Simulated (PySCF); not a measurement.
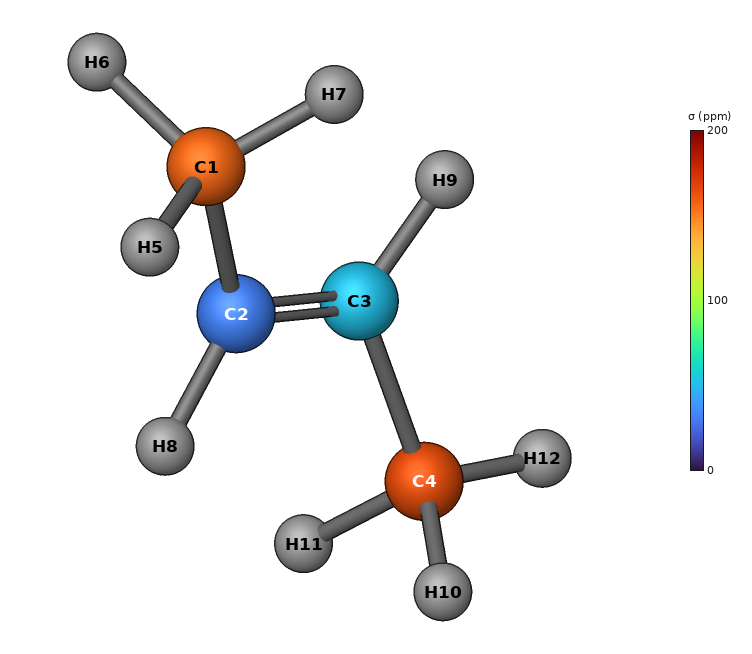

Atoms are coloured by their isotropic NMR shieldings (C only, the others grey). Geometry: a frame of a GFN2-xTB molecular-dynamics simulation, not a minimum. Properties computed with GIAO PBE0/pcSseg-1 NMR shielding, non-relativistic, gas phase (PySCF 2.14.0).

> Which C atom is the most shielded (lowest chemical shift)?

C4 (162.7 ppm).

> Which C atom is the least shielded (highest chemical shift)?

C2 (32.9 ppm).

> How wide is the range of C shifts?

129.8 ppm.

Give the isotropic NMR shieldings of the C atoms atom by atom.

```json
{"atom": "C1", "σ (ppm)": "155.7"}
{"atom": "C2", "σ (ppm)": "32.9"}
{"atom": "C3", "σ (ppm)": "51.6"}
{"atom": "C4", "σ (ppm)": "162.7"}
```

Time and hardware: the PBE0/pcSseg-1 NMR shielding run behind this (12 atoms in its input) took 14 s of wall time on one thread (processor not recorded).
